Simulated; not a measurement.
## Y on Ni(100): change of the work function

Aim: the work function of Ni(100) at several coverages of Y (hollow site), and the dipole that each adsorbate carries.

Program: an electronic-structure code. Level of theory: plane-wave DFT, PBE, built-in PAW. Results are calculated unless marked as measured.

**1. Starting point**

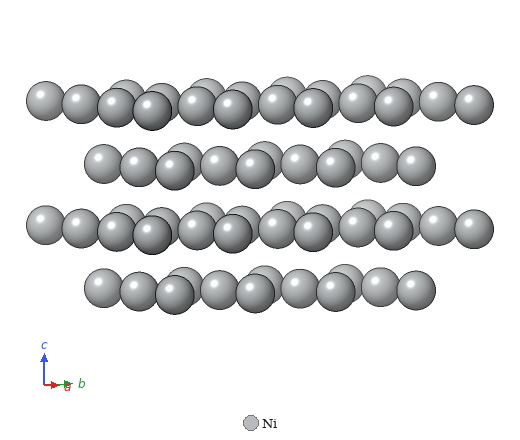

The starting structure, seen from the side, with the c axis up (nickel light grey). 3×4×1 cells are drawn. Some periodic images of atoms are drawn too.

The cell holds 4 atoms: 4 Ni. Cell: a = 2.489 Å, b = 2.489 Å, c = 23.280 Å, α = 90.0°, β = 90.0°, γ = 90.0°. Vacuum lies along c.

As a file:

```cif
data_structure
_symmetry_space_group_name_H-M 'P 1'
_symmetry_Int_Tables_number 1
_cell_length_a 2.4890
_cell_length_b 2.4890
_cell_length_c 23.2800
_cell_angle_alpha 90.000
_cell_angle_beta 90.000
_cell_angle_gamma 90.000
_cell_volume 144.22
loop_
_atom_site_label
_atom_site_type_symbol
_atom_site_fract_x
_atom_site_fract_y
_atom_site_fract_z
_atom_site_occupancy
Ni1 Ni 0.50000 0.50000 0.38660 1
Ni2 Ni 0.00000 0.00000 0.46220 1
Ni3 Ni 0.50000 0.50000 0.53780 1
Ni4 Ni 0.00000 0.00000 0.61340 1
```

**2. The clean slab**

The bare slab comes first, as the zero from which every change is counted. The two lowest layers are held at bulk places and the upper ones relax. The dipole correction removes the false field that a one-sided slab makes across the periodic vacuum, so each face gets a flat vacuum level of its own.

input.yaml

```yaml
crystal:
  lattice:
    - [2.4890158698, 0.0, 0.0]
    - [0.0, 2.4890158698, 0.0]
    - [0.0, 0.0, 23.28]
  atoms:
    - { symbol: Ni, position: [0.5, 0.5, 0.3865979381], spin: 0.7 }
    - { symbol: Ni, position: [0.0, 0.0, 0.4621993127], spin: 0.7 }
    - { symbol: Ni, position: [0.5, 0.5, 0.5378006873], spin: 0.7 }
    - { symbol: Ni, position: [0.0, 0.0, 0.6134020619], spin: 0.7 }
magnetization:
  spin_polarized: true
kpoints:
  mp_grid: { grid: [12, 12, 1] }
hamiltonian:
  xc: pbe
scf:
  occupations: { method: fermi_dirac, width: 0.1 }
  convergence: { dr2_threshold: 1.0e-08 }
efield:
  axis: 3
  dipole_correction: true
  ramp_position: 0.97
  ramp_width: 0.06
relax:
  f_tol: 0.02
  max_steps: 60
  constraints: [{ sites: [0, 1] }]
output:
  write_potential: true
  write_density: true
  volumetric_format: npy
```

On the command line:

```
$ dft run input.yaml --threads 4 --pin off --max-ram 16384MiB --backend cpu --events-out ev --progress --plain --runs-dir out
```

Numbers of over 12 decimals in the logs are rounded to 6 here.

The log of the run:

```text
Engine: dft, aarch64-unknown-linux-gnu
Pseudopotentials: kind: paw
Pseudopotential: Ni, paw, valence charge 18, recommended cutoff 420 eV (normal), Ni.paw
Functional definition: PBE
  parameter kappa = 0.804
  parameter beta = 0.066725
  exchange = pbe_x(kappa = kappa, mu = beta*pi^2/3)
  correlation = pbe_c(beta = beta)
Crystal: 4 atoms, lattice volume = 144.224 Å³
Basis set: ecut = 420 eV, 2797 PW (Γ), exchange–correlation on 36×36×320 points (8 copies of the dense FFT grid, shifted against one another)
Bands: 45, of which v1, the nominal top of the filled ones, is band 36 counted from 1 (35 counted from 0)
Symmetry: 8 space group operations
k-points: 28 of 144
Non-local potential: Ni, projectors of the file, l = 0: 3, l = 1: 2, l = 2: 3, l = 3: 1
PAW form: soft (Blöchl's): semilocal exchange-correlation on the pseudo side does not see the compensation charge
PAW one-centre angular grid: Ni, 590 points (default); XC on 64 Gauss nodes
Initial density: superposition of atomic densities (neutral atoms: chi_scale 0, normalization atom)
Starting moments: Σ|m| = 2.8 μB on 4 of 4 sites
Initial wavefunctions: pseudopotential atomic-orbital guess
Functional: x = pbe(κ = 0.804, μ = 0.219515), c = pbe(β = 0.066725)
SCF iter   1: F=—  HF=-23353.273584 eV  |F-HF|=—  |Δ(HF+E_count)|=         —  Δρ=2.27e-2 (↑1.48e-2 ↓2.27e-2)  dr2=3.71e0  dr2_m=2.44e-1  M=2.982 μB ∫|m|=3.119 μB  β_m=1.00  ethr=3.10e-3  p=-0.000 e·Å  D=-6.64e-14 V/Å  ΔV_dip=0.00 eV  dr2_dipole=1.59e-8  V_vac-E_F(+/−)=7.12/7.12 eV  ⟨swp⟩=12.1  Hψ=13190  notcnv=0  defer=20
Mixer restart at iter 1: flushing history
efield: sawtooth ramp at fractional position 0.9700 (set: `efield.ramp_position`, or a place that a band, a saddle search or an elastic batch's reference lends), width 0.0600; the density the first Hamiltonian is built on has a dipole p = -0.000 e·Å; the dipole correction subtracts the counter field D = -6.64e-14 V/Å, which shifts the + side's vacuum level by +0.00 eV against the − side's; the planar-averaged density in the ramp window peaks in size at 2.1e-5 e/Å³
preconditioner: auto → LDOS  [metal: Δε(μ)=0.011 eV  Ē_g=6.947 eV  σ=0.100 eV  W_gap=0.03  n_scr=18 (ndim 8)  ℏωp=19.6 eV  f_vac=0.627  D(μ)=8.52/eV (n_scr^D=84)]
spin=Collinear: LDOS preconditioning applied to the charge; magnetization (m = ρ↑ − ρ↓) channel mixes plain (no charge-response kernel on spin).
SCF iter   2: F=—  HF=-23353.965802 eV  |F-HF|=—  |Δ(HF+E_count)|=   6.92e-1  Δρ=1.21e-2 (↑1.21e-2 ↓9.33e-3)  dr2=7.32e-1  dr2_m=5.55e-3  M=2.942 μB ∫|m|=3.205 μB  β_m=0.33  ethr=3.10e-3  p=-0.000 e·Å  D=-5.03e-4 V/Å  ΔV_dip=0.01 eV  dr2_dipole=3.44e-4  V_vac-E_F(+/−)=6.25/6.24 eV  ⟨swp⟩=2.6  Hψ=4391  notcnv=0  defer=71
density mixer auto → msr1: a metal under ldos (density of states about μ 3.98 of a free-electron gas's, 18 screened modes)
SCF iter   3: F=—  HF=-23355.551918 eV  |F-HF|=—  |Δ(HF+E_count)|=    1.59e0  Δρ=4.88e-3 (↑4.88e-3 ↓4.71e-3)  dr2=1.34e-1  dr2_m=2.77e-3  M=2.939 μB ∫|m|=3.247 μB  β_m=0.46  ethr=1.02e-3  p=0.000 e·Å  D=3.79e-5 V/Å  ΔV_dip=-0.00 eV  dr2_dipole=3.40e-4  V_vac-E_F(+/−)=5.73/5.73 eV  ⟨swp⟩=3.0  Hψ=4152  notcnv=0  defer=71
SCF iter   4: F=—  HF=-23356.854318 eV  |F-HF|=—  |Δ(HF+E_count)|=         —  Δρ=5.23e-3 (↑4.55e-3 ↓5.23e-3)  dr2=8.94e-2  dr2_m=2.31e-3  M=2.908 μB ∫|m|=3.268 μB  β_m=0.46  ethr=1.86e-4  p=0.000 e·Å  D=3.25e-4 V/Å  ΔV_dip=-0.01 eV  dr2_dipole=2.72e-4  V_vac-E_F(+/−)=5.25/5.26 eV  ⟨swp⟩=3.1  Hψ=4802  notcnv=0  defer=73
SCF iter   5: F=—  HF=-23357.159715 eV  |F-HF|=—  |Δ(HF+E_count)|=   3.05e-1  Δρ=4.07e-3 (↑1.37e-3 ↓4.07e-3)  dr2=2.79e-2  dr2_m=4.11e-3  M=2.834 μB ∫|m|=3.203 μB  β_m=0.73  ethr=1.24e-4  p=0.000 e·Å  D=4.54e-4 V/Å  ΔV_dip=-0.01 eV  dr2_dipole=8.32e-6  V_vac-E_F(+/−)=5.09/5.10 eV  ⟨swp⟩=2.2  Hψ=4058  notcnv=0  defer=82
SCF iter   6: F=—  HF=-23357.242206 eV  |F-HF|=—  |Δ(HF+E_count)|=   8.25e-2  Δρ=3.24e-3 (↑1.11e-3 ↓3.24e-3)  dr2=1.63e-2  dr2_m=1.92e-3  M=2.757 μB ∫|m|=3.129 μB  β_m=0.87  ethr=3.88e-5  p=0.000 e·Å  D=5.28e-6 V/Å  ΔV_dip=-0.00 eV  dr2_dipole=5.76e-6  V_vac-E_F(+/−)=4.96/4.96 eV  ⟨swp⟩=2.1  Hψ=4145  notcnv=0  defer=90
SCF iter   7: F=—  HF=-23357.242451 eV  |F-HF|=—  |Δ(HF+E_count)|=   2.45e-4  Δρ=1.82e-3 (↑1.56e-3 ↓1.82e-3)  dr2=9.87e-3  dr2_m=8.37e-5  M=2.755 μB ∫|m|=3.127 μB  β_m=0.66  ethr=2.26e-5  p=0.000 e·Å  D=3.27e-4 V/Å  ΔV_dip=-0.01 eV  dr2_dipole=7.54e-5  V_vac-E_F(+/−)=4.88/4.89 eV  ⟨swp⟩=2.4  Hψ=4725  notcnv=0  defer=98
SCF iter   8: F=—  HF=-23357.240247 eV  |F-HF|=—  |Δ(HF+E_count)|=   2.20e-3  Δρ=2.55e-4 (↑1.49e-4 ↓2.55e-4)  dr2=1.70e-4  dr2_m=2.56e-5  M=2.755 μB ∫|m|=3.126 μB  β_m=0.74  ethr=1.37e-5  p=-0.000 e·Å  D=-1.23e-5 V/Å  ΔV_dip=0.00 eV  dr2_dipole=2.02e-6  V_vac-E_F(+/−)=4.91/4.91 eV  ⟨swp⟩=2.0  Hψ=3863  notcnv=0  defer=95
SCF iter   9: F=—  HF=-23357.240285 eV  |F-HF|=—  |Δ(HF+E_count)|=   3.76e-5  Δρ=2.28e-4 (↑1.75e-4 ↓2.28e-4)  dr2=8.95e-5  dr2_m=2.42e-5  M=2.752 μB ∫|m|=3.123 μB  β_m=0.72  ethr=2.35e-7  p=0.000 e·Å  D=1.30e-4 V/Å  ΔV_dip=-0.00 eV  dr2_dipole=5.69e-6  V_vac-E_F(+/−)=4.89/4.89 eV  ⟨swp⟩=3.1  Hψ=5271  notcnv=0  defer=95
SCF iter  10: F=—  HF=-23357.240274 eV  |F-HF|=—  |Δ(HF+E_count)|=   1.09e-5  Δρ=1.36e-4 (↑1.03e-4 ↓1.36e-4)  dr2=4.25e-5  dr2_m=4.06e-6  M=2.751 μB ∫|m|=3.123 μB  β_m=0.67  ethr=1.24e-7  p=-0.000 e·Å  D=-5.54e-5 V/Å  ΔV_dip=0.00 eV  dr2_dipole=1.87e-7  V_vac-E_F(+/−)=4.88/4.88 eV  ⟨swp⟩=2.4  Hψ=4528  notcnv=0  defer=95
SCF iter  11: F=—  HF=-23357.240265 eV  |F-HF|=—  |Δ(HF+E_count)|=   9.06e-6  Δρ=4.36e-5 (↑3.22e-5 ↓4.36e-5)  dr2=6.02e-6  dr2_m=2.16e-7  M=2.751 μB ∫|m|=3.123 μB  β_m=0.74  ethr=5.90e-8  p=-0.000 e·Å  D=-1.22e-5 V/Å  ΔV_dip=0.00 eV  dr2_dipole=2.13e-7  V_vac-E_F(+/−)=4.88/4.88 eV  ⟨swp⟩=2.1  Hψ=3389  notcnv=0  defer=95
SCF iter  12: F=—  HF=-23357.240265 eV  |F-HF|=—  |Δ(HF+E_count)|=   8.11e-7  Δρ=7.83e-6 (↑5.13e-6 ↓7.83e-6)  dr2=2.13e-7  dr2_m=3.28e-8  M=2.751 μB ∫|m|=3.123 μB  β_m=0.71  ethr=8.36e-9  p=-0.000 e·Å  D=-6.07e-7 V/Å  ΔV_dip=0.00 eV  dr2_dipole=4.93e-9  V_vac-E_F(+/−)=4.88/4.88 eV  ⟨swp⟩=2.5  Hψ=4576  notcnv=0  defer=95
SCF iter  13: F=—  HF=-23357.240266 eV  |F-HF|=—  |Δ(HF+E_count)|=   2.53e-7  Δρ=4.72e-6 (↑3.25e-6 ↓4.72e-6)  dr2=1.06e-8  dr2_m=1.72e-8  M=2.751 μB ∫|m|=3.123 μB  β_m=0.85  ethr=2.96e-10  p=-0.000 e·Å  D=-1.92e-7 V/Å  ΔV_dip=0.00 eV  dr2_dipole=6.69e-11  V_vac-E_F(+/−)=4.88/4.88 eV  ⟨swp⟩=2.6  Hψ=4081  notcnv=0  defer=95
[...]
spin=Collinear: LDOS preconditioning applied to the charge; magnetization (m = ρ↑ − ρ↓) channel mixes plain (no charge-response kernel on spin).
SCF iter   2: F=—  HF=-23357.251606 eV  |F-HF|=—  |Δ(HF+E_count)|=   2.08e-3  Δρ=4.93e-4 (↑4.93e-4 ↓4.31e-4)  dr2=2.42e-3  dr2_m=1.26e-5  M=2.753 μB ∫|m|=3.125 μB  β_m=0.33  ethr=1.74e-5  p=0.001 e·Å  D=8.92e-4 V/Å  ΔV_dip=-0.02 eV  dr2_dipole=6.01e-4  V_vac-E_F(+/−)=4.85/4.87 eV  ⟨swp⟩=2.0  Hψ=4020  notcnv=0  defer=97
density mixer auto → msr1: a metal under ldos (density of states about μ 3.61 of a free-electron gas's, 18 screened modes)
SCF iter   3: F=—  HF=-23357.251435 eV  |F-HF|=—  |Δ(HF+E_count)|=   1.70e-4  Δρ=4.88e-4 (↑4.88e-4 ↓2.49e-4)  dr2=7.45e-4  dr2_m=9.23e-5  M=2.753 μB ∫|m|=3.125 μB  β_m=0.45  ethr=3.36e-6  p=0.001 e·Å  D=1.05e-3 V/Å  ΔV_dip=-0.02 eV  dr2_dipole=1.32e-4  V_vac-E_F(+/−)=4.85/4.87 eV  ⟨swp⟩=1.7  Hψ=2899  notcnv=0  defer=97
SCF iter   4: F=—  HF=-23357.251505 eV  |F-HF|=—  |Δ(HF+E_count)|=   7.03e-5  Δρ=2.40e-4 (↑2.32e-4 ↓2.40e-4)  dr2=9.17e-5  dr2_m=6.34e-5  M=2.751 μB ∫|m|=3.123 μB  β_m=0.53  ethr=1.03e-6  p=0.000 e·Å  D=5.67e-4 V/Å  ΔV_dip=-0.01 eV  dr2_dipole=1.16e-5  V_vac-E_F(+/−)=4.86/4.88 eV  ⟨swp⟩=1.7  Hψ=3009  notcnv=0  defer=97
SCF iter   5: F=—  HF=-23357.251553 eV  |F-HF|=—  |Δ(HF+E_count)|=   4.73e-5  Δρ=1.13e-4 (↑1.13e-4 ↓1.13e-4)  dr2=1.01e-5  dr2_m=1.59e-5  M=2.750 μB ∫|m|=3.121 μB  β_m=0.77  ethr=1.27e-7  p=0.000 e·Å  D=2.75e-4 V/Å  ΔV_dip=-0.01 eV  dr2_dipole=3.83e-6  V_vac-E_F(+/−)=4.88/4.88 eV  ⟨swp⟩=2.0  Hψ=4028  notcnv=0  defer=97
SCF iter   6: F=—  HF=-23357.251569 eV  |F-HF|=—  |Δ(HF+E_count)|=   1.68e-5  Δρ=7.85e-5 (↑5.67e-5 ↓7.85e-5)  dr2=3.06e-5  dr2_m=6.48e-7  M=2.749 μB ∫|m|=3.121 μB  β_m=0.66  ethr=1.40e-8  p=0.000 e·Å  D=1.79e-5 V/Å  ΔV_dip=-0.00 eV  dr2_dipole=5.26e-6  V_vac-E_F(+/−)=4.88/4.88 eV  ⟨swp⟩=2.9  Hψ=5168  notcnv=0  defer=97
SCF iter   7: F=—  HF=-23357.251567 eV  |F-HF|=—  |Δ(HF+E_count)|=   2.72e-6  Δρ=2.43e-5 (↑2.43e-5 ↓2.06e-5)  dr2=3.46e-6  dr2_m=1.90e-7  M=2.749 μB ∫|m|=3.120 μB  β_m=0.58  ethr=1.40e-8  p=0.000 e·Å  D=3.63e-5 V/Å  ΔV_dip=-0.00 eV  dr2_dipole=8.58e-7  V_vac-E_F(+/−)=4.88/4.88 eV  ⟨swp⟩=2.1  Hψ=4407  notcnv=0  defer=97
SCF iter   8: F=—  HF=-23357.251567 eV  |F-HF|=—  |Δ(HF+E_count)|=   1.71e-7  Δρ=1.64e-5 (↑7.45e-6 ↓1.64e-5)  dr2=4.31e-7  dr2_m=7.83e-8  M=2.749 μB ∫|m|=3.120 μB  β_m=0.56  ethr=4.80e-9  p=0.000 e·Å  D=4.07e-5 V/Å  ΔV_dip=-0.00 eV  dr2_dipole=1.86e-8  V_vac-E_F(+/−)=4.88/4.88 eV  ⟨swp⟩=2.3  Hψ=3810  notcnv=0  defer=97
SCF iter   9: F=—  HF=-23357.251567 eV  |F-HF|=—  |Δ(HF+E_count)|=   2.09e-7  Δρ=6.24e-6 (↑6.24e-6 ↓6.00e-6)  dr2=8.28e-8  dr2_m=2.06e-8  M=2.748 μB ∫|m|=3.120 μB  β_m=0.54  ethr=5.99e-10  p=0.000 e·Å  D=3.78e-5 V/Å  ΔV_dip=-0.00 eV  dr2_dipole=2.72e-9  V_vac-E_F(+/−)=4.88/4.88 eV  ⟨swp⟩=2.8  Hψ=4699  notcnv=0  defer=97
SCF iter  10: F=—  HF=-23357.251567 eV  |F-HF|=—  |Δ(HF+E_count)|=   6.34e-9  Δρ=4.09e-6 (↑1.47e-6 ↓4.09e-6)  dr2=1.12e-8  dr2_m=8.04e-9  M=2.748 μB ∫|m|=3.120 μB  β_m=0.58  ethr=1.15e-10  p=0.000 e·Å  D=4.37e-5 V/Å  ΔV_dip=-0.00 eV  dr2_dipole=1.51e-10  V_vac-E_F(+/−)=4.88/4.88 eV  ⟨swp⟩=2.6  Hψ=4378  notcnv=0  defer=97
SCF iter  11: F=—  HF=-23357.251567 eV  |F-HF|=—  |Δ(HF+E_count)|=   2.99e-8  Δρ=1.39e-6 (↑1.36e-6 ↓1.39e-6)  dr2=4.68e-9  dr2_m=1.47e-9  M=2.748 μB ∫|m|=3.120 μB  β_m=0.55  ethr=1.56e-11  p=0.000 e·Å  D=4.29e-5 V/Å  ΔV_dip=-0.00 eV  dr2_dipole=9.23e-10  V_vac-E_F(+/−)=4.88/4.88 eV  ⟨swp⟩=2.4  Hψ=4299  notcnv=0  defer=97
SCF iter  12: F=-23357.251567 eV  HF=-23357.251567 eV  |F-HF|=5.46e-10  |Δ(HF+E_count)|=  4.22e-10  Δρ=7.51e-7 (↑2.52e-7 ↓7.51e-7)  dr2=3.17e-9  dr2_m=1.71e-10  M=2.748 μB ∫|m|=3.120 μB  ethr=6.50e-12  p=0.000 e·Å  D=4.46e-5 V/Å  ΔV_dip=-0.00 eV  dr2_dipole=5.60e-10  V_vac-E_F(+/−)=4.88/4.88 eV  ⟨swp⟩=6.8  Hψ=16903  notcnv=0
SCF 3 converged in 12 iterations: F = -23357.251567 eV  dr2 = 3.17e-9
  greatest PAW one-centre occupation: 1.001 electrons in one spin orbital (limit 2), on the Ni atom at site 3 (counted from 0), in its partial waves of l = 1
relax step   3: F+E_penalty+E_count = -23357.25156682 eV  Δ(F+E_penalty+E_count) = -4.782e-3 eV  max|allowed force component| = 1.641e-2 eV/Å  Δτ_max = 0.0268 Å  (12 SCF iters, accepted)
NSCF: frozen V_eff on 28 k-points
the band table was solved once a step of the walk had ended and its energy, with any forces and stress, was formed, with the checks that follow a solve (14613 applications of the Hamiltonian). They found nothing against the state; the energy, forces and stress were not computed again (output.eigenvalues in the input reference)
WARN: The output density's exchange-correlation potential varies sharply where the density is thin. Do not read a vacuum level from v_tot or v_xc, or from such a field of the output density. On a cell that repeats whose density bears no net charge and no dipole along the vacuum's axis use v_es (v_loc + v_h of the components); under efield.dipole_correction with no amplitude use v_es + v_field, which holds any externa [...]
SCF converged after 12 iterations
Magnetization: 2.7484 μB (37.3742 up, 34.6258 down)
Absolute magnetization: 3.1226 μB (∫|ρ↑−ρ↓|, with the PAW one-centre terms)
Spin contamination: 0.0390 ħ² per cell (⟨S²⟩ above its minimum at these occupations)
Per-site moments (μB) at R_I (Å): [(0.762882, 1.026719), (0.693008, 1.026719), (0.696430, 1.007501), (0.757957, 1.007501)]
Free energy (F): -23357.251567 eV
Harris-Foulkes:  -23357.251567 eV  (|F-HF|=5.46e-10)
Internal energy: -23357.011351 eV  (E = F + TS)
E sigma→0 (E₀):  -23357.131459 eV
Entropy (-TS):   -0.240216 eV (-60.054 meV/atom)
Fermi energy:    2.140071 eV
Dipole field:    D = 0.000007 V/Å  (p = 0.000006 e·Å, saw-weighted, corrected)
Work function:   Φ+ = 4.8828 eV   Φ− = 4.8830 eV
Levels:          The Fermi level and band energies are counted from a zero that moves with the ramp; work functions are not
--- Per-component energies (eV) ---
  E_band       = -2276.906321
  E_kinetic    = 1125.839521
  E_local      = -160320.726058  (includes V_loc(G=0)·N_el)
  E_nonlocal   = 2550.732742
  E_hartree    = 78456.156364
  E_xc         = -335.347096
  E_vxc        = -432.080370  (∫ρ·V_xc dr)
  E_paw        = -6525.524441  (= ΣΔE_a)
  E_vpaw       = -2112.983663  (= ΣTr[D̂ρ^β])
  E_aug_tail   = 0.002110  (compensation charges beyond the density's cutoff)
  E_efield     = 0.000000  (sawtooth field / dipole correction)
  E_vefield    = 0.000003  (∫n·V_field dr)
  E_ewald      = 61691.855507
  E_smearing   = -0.240216  (= −TS)
  E_closure    = 0.000000  (closes the sum)
  Σ components = -23357.251567   (vs F -23357.251567, Δ=0.00e0)
--- Forces (eV/Å), atoms counted from 1 ---
  atom   1  Ni    -0.00000000     0.00000000     0.33191270
  atom   2  Ni    -0.00000000     0.00000000    -0.32933477
  atom   3  Ni    -0.00000000     0.00000000    -0.01641471
  atom   4  Ni     0.00000000     0.00000000     0.01384867
  max |Σ_I F_I| component: 1.19e-5 eV/Å
--- Band table (eV; the first three rows and the last of 56) ---
  k-point 0 ↑: bands = [... 32 lower, 1.1728, 1.2119, 1.2119, 1.4613, 1.5649, 1.5845, 1.5845, 2.2601, ... 5 higher]
  k-point 1 ↑: bands = [... 32 lower, 0.9720, 1.0134, 1.3137, 1.3535, 1.3948, 1.5289, 1.6083, 2.6289, ... 5 higher]
  k-point 2 ↑: bands = [... 32 lower, 0.8601, 0.8667, 1.2735, 1.3092, 1.4367, 1.5181, 1.6057, 3.3597, ... 5 higher]
  k-point 27 ↓: bands = [... 32 lower, 2.4956, 2.5557, 2.7827, 2.8183, 5.6265, 5.6265, 8.0826, 8.0826, ... 5 higher]
--- Relaxed structure (3 steps of the walk, 3 accepted, 0 SCFs on fresh bases) ---
  F+E_penalty+E_count = -23357.25156682 eV   max|allowed force component| = 1.641e-2 eV/Å
  atoms:
    - { symbol: Ni, position: [0.5, 0.5, 0.386598] }
    - { symbol: Ni, position: [0.0, 0.0, 0.4621993127] }
    - { symbol: Ni, position: [0.5, 0.5, 0.538752] }
    - { symbol: Ni, position: [0, 0.0, 0.611496] }
```

Run time: 47 s. Hardware: 4 threads of Arm Neoverse V1, shared host; peak memory 0.6 GiB; 3 min of CPU time.

Step by step:

| step | energy less that of the first step (eV) | largest force component (eV/Å) |
| --- | --- | --- |
| 1 | 0.0000 | 0.3940 |
| 2 | -0.0065 | 0.2673 |
| 3 | -0.0113 | 0.0164 |

The run keeps the 8 symmetry operations that it works with, so distortions that break them were not tested.

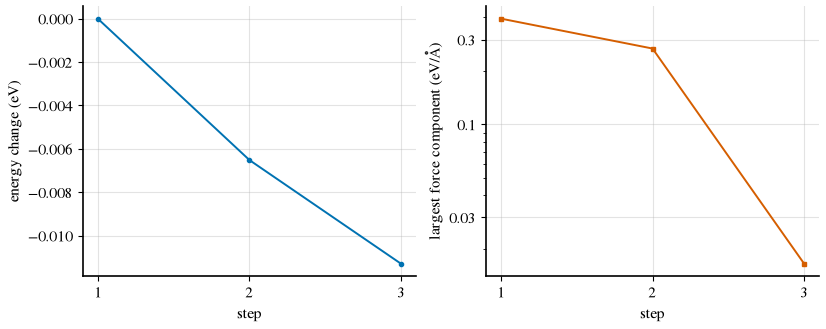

Energy and largest force along the relaxation.

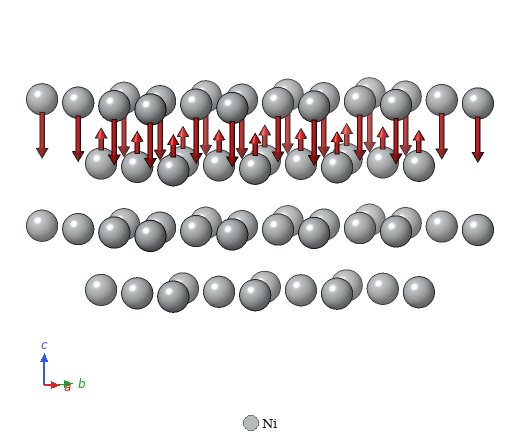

Displacements in the relaxation, exaggerated; the longest in the cell stands for 0.04 Å. 3×4×1 cells are drawn. Some periodic images of atoms are drawn too.

The atoms that moved most (Å):

| atom | dx | dy | dz | length |
| --- | --- | --- | --- | --- |
| Ni4 | 0.000 | 0.000 | -0.044 | 0.044 |
| Ni3 | 0.000 | 0.000 | 0.022 | 0.022 |

Final coordinates:

```cif
data_structure
_symmetry_space_group_name_H-M 'P 1'
_symmetry_Int_Tables_number 1
_cell_length_a 2.4890
_cell_length_b 2.4890
_cell_length_c 23.2800
_cell_angle_alpha 90.000
_cell_angle_beta 90.000
_cell_angle_gamma 90.000
_cell_volume 144.22
loop_
_atom_site_label
_atom_site_type_symbol
_atom_site_fract_x
_atom_site_fract_y
_atom_site_fract_z
_atom_site_occupancy
Ni1 Ni 0.50000 0.50000 0.38660 1
Ni2 Ni 0.00000 0.00000 0.46220 1
Ni3 Ni 0.50000 0.50000 0.53875 1
Ni4 Ni 0.00000 0.00000 0.61150 1
```

This step gave:

```
energy at zero smearing   : -23357.1315 eV
total moment              : 2.748 μB
site moments              : 0.7629, 0.6930, 0.6964, 0.7580 μB
work function, upper face : 4.883 eV
dipole along the normal   : 5.64e-6 e·Å
```

Running mean over 1.76 Å of the planar mean; the ramp of the sawtooth is left out. The electron's electrostatic potential energy less the Fermi level by z:

| z (Å) | electron's electrostatic potential energy less the Fermi level (eV) |
| --- | --- |
| 4 | 4.88 |
| 6 | 4.84 |
| 8 | -1.70 |
| 10 | -10.3 |
| 12 | -10.2 |
| 14 | -10.5 |
| 16 | 3.97 |
| 18 | 4.88 |
| 20 | 4.88 |

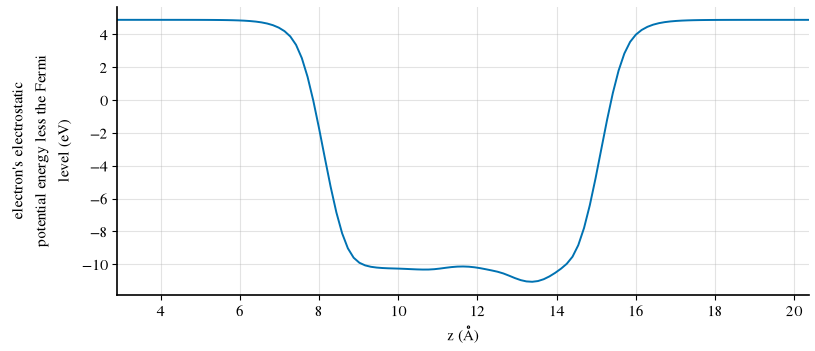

Electron's electrostatic potential energy less the Fermi level against z.

[end of part 1 of 4]

[Logs are printed without paths, hosts, clocks, repeated set-up lines and the standing remarks that a program may print on its own settings, such as how far it seeks lower states.]

[Hosts, paths, dates, database ids (printed as entryN), source tags and the programs' standing remarks are cut or masked in the printed files.]

[Maps of the electrostatic potential energy from the program leave out the sawtooth potential of an applied field or a dipole correction, so their vacuum need not be flat; planar profiles and work functions include it.]
